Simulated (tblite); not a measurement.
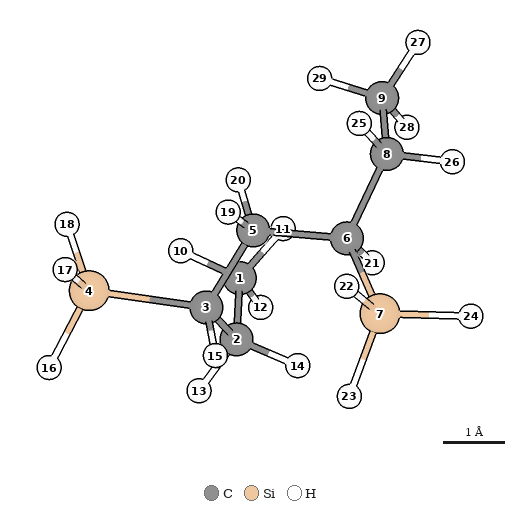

The structure as given in the input (ball-and-stick view, seen at a tilt; atoms are numbered from 1 in the order of the input).

Run report: C7H20Si2, geometry relaxation (part 1 of 2)

C7H20Si2, computed with GFN2-xTB geometry optimisation, gas phase (tblite 0.8.0).

Input file:
```
{"job": {"xc": "GFN2-xTB", "basis": "xTB", "kind": "relax"}, "charge": 0, "multiplicity": 1}
C      2.084700     0.692400     1.354000
C      1.944900    -0.594600     0.548800
C      1.229000    -0.482500    -0.799200
Si     2.315200     0.346200    -2.184200
C     -0.185100     0.185200    -0.713100
C     -1.207100    -0.470900     0.251000
Si    -1.759400    -2.235300    -0.300700
C     -2.436900     0.447500     0.463400
C     -2.134800     1.721200     1.227200
H      2.611100     1.464200     0.800800
H      1.094500     1.091500     1.635400
H      2.627700     0.504300     2.281600
H      2.950500    -1.010000     0.414500
H      1.429900    -1.334000     1.179700
H      1.091500    -1.491500    -1.180700
H      3.605400    -0.385800    -2.255000
H      1.604200     0.261000    -3.472400
H      2.558300     1.756400    -1.829100
H     -0.630300     0.214400    -1.719800
H     -0.033900     1.239500    -0.439200
H     -0.737500    -0.603200     1.238900
H     -2.378000    -2.155200    -1.643900
H     -0.577100    -3.135100    -0.325200
H     -2.755600    -2.773200     0.676100
H     -2.890300     0.703300    -0.506100
H     -3.222500    -0.099500     1.031000
H     -3.069600     2.261300     1.444800
H     -1.646700     1.506400     2.181800
H     -1.502000     2.404100     0.650800
```

The first line tells a small driver script what to run in tblite; the rest is the geometry in Å.

Run as:
```bash
OMP_NUM_THREADS=1 python <driver script> task.json out
```

Log:
```
step      E/eV     max force
  0    -779.33080    0.894
  1    -779.37498    0.403
  2    -779.39575    0.269
  3    -779.41694    0.460
  4    -779.42961    0.338
  5    -779.43749    0.158
  6    -779.44235    0.134
  7    -779.44667    0.188
  8    -779.44988    0.137
  9    -779.45232    0.091
 10    -779.45465    0.101
 11    -779.45706    0.134
 12    -779.45918    0.123
 13    -779.46088    0.111
 14    -779.46237    0.078
 15    -779.46380    0.086
 16    -779.46493    0.084
 17    -779.46561    0.043
 18    -779.46602    0.034
 19    -779.46602    0.034
 20    -779.46621    0.028
 21    -779.46670    0.030
 22    -779.46691    0.031
 23    -779.46734    0.036
 24    -779.46767    0.038
 25    -779.46803    0.038
 26    -779.46832    0.039
 27    -779.46859    0.034
 28    -779.46886    0.038
 29    -779.46915    0.039
 30    -779.46942    0.031
 31    -779.46969    0.035
 32    -779.46999    0.035
 33    -779.47035    0.043
 34    -779.47071    0.038
 35    -779.47103    0.038
 36    -779.47133    0.039
 37    -779.47166    0.048
 38    -779.47205    0.058
 39    -779.47245    0.062
 40    -779.47281    0.047
 41    -779.47310    0.027
 42    -779.47337    0.034
 43    -779.47368    0.042
 44    -779.47407    0.044
 45    -779.47457    0.051
 46    -779.47515    0.063
 47    -779.47575    0.075
 48    -779.47634    0.073
 49    -779.47694    0.055
 50    -779.47757    0.054
 51    -779.47817    0.054
 52    -779.47877    0.068
 53    -779.47944    0.067
 54    -779.48024    0.056
 55    -779.48108    0.054
 56    -779.48185    0.054
 57    -779.48255    0.051
 58    -779.48332    0.061
 59    -779.48414    0.067
 60    -779.48482    0.049
 61    -779.48525    0.038
 62    -779.48549    0.040
 63    -779.48570    0.041
 64    -779.48590    0.029
 65    -779.48624    0.032
 66    -779.48641    0.039
 67    -779.48673    0.037
 68    -779.48698    0.037
 69    -779.48725    0.030
 70    -779.48748    0.040
 71    -779.48769    0.034
 72    -779.48788    0.029
 73    -779.48807    0.026
 74    -779.48824    0.037
 75    -779.48840    0.037
 76    -779.48854    0.023
 77    -779.48868    0.028
 78    -779.48881    0.028
 79    -779.48894    0.030
 80    -779.48904    0.019
 81    -779.48911    0.019
 82    -779.48918    0.020
 83    -779.48924    0.024
 84    -779.48930    0.020
 85    -779.48935    0.014
 86    -779.48939    0.014
 87    -779.48942    0.015
 88    -779.48945    0.015
 89    -779.48947    0.010
 90    -779.48950    0.011
 91    -779.48954    0.015
 92    -779.48958    0.019
 93    -779.48963    0.019
 94    -779.48968    0.020
 95    -779.48974    0.018
 96    -779.48981    0.027
 97    -779.48990    0.029
 98    -779.48997    0.017
 99    -779.49004    0.019
100    -779.49011    0.018
101    -779.49020    0.031
102    -779.49030    0.028
103    -779.49037    0.015
104    -779.49042    0.014
105    -779.49049    0.021
106    -779.49056    0.026
107    -779.49064    0.019
108    -779.49070    0.014
109    -779.49076    0.016
110    -779.49083    0.025
111    -779.49091    0.025
112    -779.49100    0.026
113    -779.49109    0.027
114    -779.49120    0.024
115    -779.49131    0.032
116    -779.49141    0.025
117    -779.49147    0.013
118    -779.49151    0.013
119    -779.49156    0.019
120    -779.49163    0.023
121    -779.49169    0.015
122    -779.49174    0.016
123    -779.49179    0.014
124    -779.49184    0.021
125    -779.49191    0.020
126    -779.49197    0.013
127    -779.49201    0.014
128    -779.49204    0.014
129    -779.49209    0.014
130    -779.49213    0.015
131    -779.49217    0.011
132    -779.49220    0.013
133    -779.49223    0.013
134    -779.49226    0.013
135    -779.49228    0.011
136    -779.49231    0.013
137    -779.49234    0.017
138    -779.49238    0.014
139    -779.49242    0.009
140    -779.49244    0.007
141    -779.49245    0.010
142    -779.49247    0.009
143    -779.49249    0.007
144    -779.49250    0.007
145    -779.49252    0.010
146    -779.49254    0.008
147    -779.49255    0.007
148    -779.49256    0.008
149    -779.49257    0.007
150    -779.49258    0.007
151    -779.49259    0.009
152    -779.49261    0.009
153    -779.49262    0.008
154    -779.49263    0.007
155    -779.49264    0.008
156    -779.49265    0.009
157    -779.49266    0.009
158    -779.49268    0.008
159    -779.49270    0.009
160    -779.49271    0.009
161    -779.49273    0.009
162    -779.49276    0.009
163    -779.49278    0.009
164    -779.49279    0.009
165    -779.49281    0.010
166    -779.49282    0.010
167    -779.49284    0.008
168    -779.49285    0.007
169    -779.49286    0.006
170    -779.49287    0.007
171    -779.49288    0.008
172    -779.49289    0.006
173    -779.49290    0.005
174    -779.49290    0.004
175    -779.49291    0.004
176    -779.49291    0.005
177    -779.49292    0.005
178    -779.49292    0.004
179    -779.49293    0.004
180    -779.49293    0.004
181    -779.49294    0.005
182    -779.49295    0.006
183    -779.49295    0.006
184    -779.49296    0.007
185    -779.49297    0.007
186    -779.49298    0.007
187    -779.49299    0.009
188    -779.49300    0.008
189    -779.49301    0.007
190    -779.49301    0.005
191    -779.49302    0.005
192    -779.49302    0.005
193    -779.49303    0.005
194    -779.49303    0.004
195    -779.49304    0.005
196    -779.49305    0.006
197    -779.49305    0.006
198    -779.49306    0.006
199    -779.49307    0.004
200    -779.49307    0.004
```

Trajectory as extended XYZ (Å, eV, eV/Å), 12 frames, from step=0 to step=200:
```
29
Properties=species:S:1:pos:R:3:forces:R:3 step=0 energy=-779.33080
C     2.0847    0.6924    1.3540   -0.5790   0.2520   0.1700
C     1.9449   -0.5946    0.5488    0.0760  -0.2840   0.3770
C     1.2290   -0.4825   -0.7992   -0.3980   0.6780  -0.4260
Si    2.3152    0.3462   -2.1842   -0.1070  -0.0760   0.5020
C    -0.1851    0.1852   -0.7131    0.3630  -0.0500   0.0410
C    -1.2071   -0.4709    0.2510   -0.0070  -0.0350  -0.0190
Si   -1.7594   -2.2353   -0.3007    0.0210   0.0610   0.0420
C    -2.4369    0.4475    0.4634   -0.3000  -0.5540  -0.0860
C    -2.1348    1.7212    1.2272   -0.1270   0.5750   0.1680
H     2.6111    1.4642    0.8008    0.0350  -0.0300  -0.0930
H     1.0945    1.0915    1.6354    0.4140  -0.1700  -0.1590
H     2.6277    0.5043    2.2816   -0.0040  -0.0360  -0.1210
H     2.9505   -1.0100    0.4145   -0.0420   0.0750  -0.2700
H     1.4299   -1.3340    1.1797   -0.1080   0.1270  -0.0950
H     1.0915   -1.4915   -1.1807   -0.1600  -0.3530   0.1150
H     3.6054   -0.3858   -2.2550   -0.3140   0.1900  -0.0080
H     1.6042    0.2610   -3.4724    0.1040   0.0150   0.1760
H     2.5583    1.7564   -1.8291    0.0000  -0.1450  -0.1270
H    -0.6303    0.2144   -1.7198    0.1510  -0.1670   0.1740
H    -0.0339    1.2395   -0.4392   -0.0320  -0.2680   0.0980
H    -0.7375   -0.6032    1.2389   -0.0140   0.1850  -0.1790
H    -2.3780   -2.1552   -1.6439    0.1320  -0.0490   0.2590
H    -0.5771   -3.1351   -0.3252   -0.3360   0.1780  -0.0060
H    -2.7556   -2.7732    0.6761    0.3470   0.1960  -0.3200
H    -2.8903    0.7033   -0.5061    0.2040  -0.0690   0.1430
H    -3.2225   -0.0995    1.0310    0.4870   0.1210  -0.2700
H    -3.0696    2.2613    1.4448    0.2940  -0.1920  -0.0610
H    -1.6467    1.5064    2.1818   -0.0360   0.0060  -0.1730
H    -1.5020    2.4041    0.6508   -0.0660  -0.1820   0.1500
29
Properties=species:S:1:pos:R:3:forces:R:3 step=18 energy=-779.46602
C     2.0623    0.6900    1.3279    0.0130  -0.0180  -0.0210
C     1.9146   -0.6172    0.5583   -0.0210  -0.0090  -0.0250
C     1.1897   -0.4911   -0.7907    0.0010  -0.0170  -0.0030
Si    2.2729    0.3480   -2.1197    0.0120   0.0150  -0.0230
C    -0.1751    0.1967   -0.7033   -0.0120  -0.0090   0.0260
C    -1.1701   -0.4588    0.2608   -0.0090  -0.0240   0.0080
Si   -1.7125   -2.2013   -0.3017   -0.0050  -0.0170  -0.0120
C    -2.4088    0.4273    0.4491    0.0170   0.0060   0.0010
C    -2.1287    1.7152    1.2196   -0.0110  -0.0060  -0.0070
H     2.5920    1.4308    0.7337    0.0040  -0.0010  -0.0090
H     1.0936    1.0979    1.6046   -0.0010  -0.0070  -0.0080
H     2.6260    0.5167    2.2429    0.0130   0.0160  -0.0040
H     2.9121   -1.0270    0.3721   -0.0230  -0.0030   0.0080
H     1.3920   -1.3413    1.1905   -0.0250   0.0070  -0.0030
H     1.0129   -1.5168   -1.1385    0.0140  -0.0040  -0.0030
H     3.5521   -0.3603   -2.1953    0.0090   0.0030  -0.0150
H     1.5761    0.2738   -3.4064    0.0140  -0.0090   0.0060
H     2.5262    1.7586   -1.8171   -0.0160   0.0100   0.0140
H    -0.6232    0.2117   -1.7026    0.0290  -0.0050   0.0100
H    -0.0208    1.2386   -0.4162    0.0120   0.0060   0.0180
H    -0.6918   -0.5501    1.2414   -0.0080   0.0200   0.0110
H    -2.3252   -2.1223   -1.6301    0.0200   0.0130  -0.0050
H    -0.5946   -3.1462   -0.3423    0.0000   0.0030   0.0170
H    -2.7034   -2.7005    0.6564    0.0140  -0.0060   0.0010
H    -2.8255    0.6725   -0.5313   -0.0140   0.0140   0.0200
H    -3.1696   -0.1343    0.9980    0.0020   0.0030  -0.0130
H    -3.0607    2.2368    1.4241   -0.0140   0.0230   0.0110
H    -1.6459    1.4927    2.1701   -0.0170   0.0000  -0.0050
H    -1.4864    2.3881    0.6567    0.0010  -0.0030   0.0020
29
Properties=species:S:1:pos:R:3:forces:R:3 step=36 energy=-779.47133
C     2.0770    0.6805    1.3044    0.0020  -0.0020   0.0060
C     1.9017   -0.6373    0.5593    0.0060   0.0020  -0.0110
C     1.1889   -0.5034   -0.7936   -0.0180   0.0230  -0.0110
Si    2.2716    0.3526   -2.1176    0.0000   0.0030   0.0100
C    -0.1703    0.1971   -0.6911   -0.0190   0.0000   0.0080
C    -1.1725   -0.4537    0.2711   -0.0120  -0.0180  -0.0020
Si   -1.6973   -2.2020   -0.2943   -0.0010  -0.0050  -0.0060
C    -2.4147    0.4325    0.4475    0.0040  -0.0060  -0.0020
C    -2.1433    1.7196    1.2224   -0.0040  -0.0040   0.0050
H     2.5984    1.4079    0.6865    0.0080  -0.0130   0.0030
H     1.1148    1.0975    1.5905    0.0080   0.0090   0.0060
H     2.6566    0.5241    2.2123    0.0100  -0.0070  -0.0030
H     2.8873   -1.0790    0.3908    0.0160  -0.0050  -0.0250
H     1.3523   -1.3351    1.1985   -0.0130   0.0090  -0.0130
H     1.0104   -1.5250   -1.1526   -0.0110   0.0120   0.0110
H     3.5688   -0.3231   -2.2023   -0.0140   0.0020   0.0200
H     1.5909    0.2675   -3.4126   -0.0020  -0.0060   0.0210
H     2.4877    1.7681   -1.8031   -0.0110  -0.0060  -0.0090
H    -0.6233    0.2305   -1.6873    0.0180  -0.0230  -0.0030
H    -0.0009    1.2345   -0.3948    0.0010  -0.0080   0.0160
H    -0.7055   -0.5372    1.2582    0.0040   0.0150  -0.0100
H    -2.2743   -2.1119   -1.6388    0.0140  -0.0150   0.0160
H    -0.5721   -3.1416   -0.3079   -0.0230   0.0190   0.0120
H    -2.7019   -2.7156    0.6439    0.0220   0.0210  -0.0240
H    -2.8275    0.6808   -0.5336    0.0130   0.0000   0.0010
H    -3.1809   -0.1294    0.9891    0.0160  -0.0070  -0.0100
H    -3.0764    2.2465    1.4117    0.0050   0.0130  -0.0100
H    -1.6803    1.4945    2.1818   -0.0060  -0.0030   0.0050
H    -1.4851    2.3882    0.6724   -0.0140  -0.0030   0.0000
29
Properties=species:S:1:pos:R:3:forces:R:3 step=54 energy=-779.48024
C     2.1744    0.6352    1.2681    0.0170   0.0340   0.0140
C     1.8873   -0.6721    0.5429    0.0060   0.0010   0.0120
C     1.1627   -0.4929   -0.7939   -0.0300   0.0190  -0.0410
Si    2.2409    0.3819   -2.1021    0.0240   0.0040  -0.0050
C    -0.1831    0.2239   -0.6675   -0.0190   0.0200   0.0080
C    -1.1858   -0.4334    0.2853   -0.0100  -0.0280   0.0130
Si   -1.6520   -2.1984   -0.2729   -0.0190  -0.0450  -0.0030
C    -2.4407    0.4376    0.4324   -0.0070   0.0000  -0.0110
C    -2.1986    1.7192    1.2244   -0.0140   0.0220   0.0030
H     2.7093    1.3227    0.6185    0.0140   0.0290  -0.0230
H     1.2523    1.1113    1.5920    0.0120   0.0090   0.0120
H     2.7919    0.4571    2.1461   -0.0270  -0.0350   0.0340
H     2.8327   -1.1863    0.3557    0.0370  -0.0160  -0.0190
H     1.3007   -1.3195    1.1988   -0.0180  -0.0390   0.0140
H     0.9643   -1.4988   -1.1823   -0.0150  -0.0430   0.0240
H     3.5703   -0.2310   -2.0965    0.0150   0.0230  -0.0300
H     1.6003    0.2072   -3.4064    0.0180   0.0060  -0.0270
H     2.3546    1.8174   -1.8287    0.0080  -0.0010  -0.0240
H    -0.6422    0.2797   -1.6601    0.0230  -0.0060  -0.0020
H     0.0027    1.2524   -0.3524   -0.0020   0.0170   0.0230
H    -0.7305   -0.4995    1.2785    0.0060   0.0200   0.0220
H    -2.1004   -2.1634   -1.6680    0.0020  -0.0060   0.0220
H    -0.5257   -3.1300   -0.1503   -0.0310   0.0230   0.0130
H    -2.7329   -2.6854    0.5906    0.0100   0.0080  -0.0260
H    -2.8194    0.6954   -0.5595   -0.0080  -0.0090  -0.0150
H    -3.2230   -0.1326    0.9413    0.0240  -0.0010  -0.0030
H    -3.1297    2.2693    1.3421   -0.0190   0.0010   0.0190
H    -1.8097    1.4885    2.2151   -0.0040   0.0000  -0.0100
H    -1.4907    2.3721    0.7196    0.0090  -0.0060   0.0040
```

Run time: the GFN2-xTB geometry optimisation behind this (29 atoms in its input) took 3.5 s of wall time on one thread of Arm Neoverse N1. The host was shared with other jobs, which can slow a run.
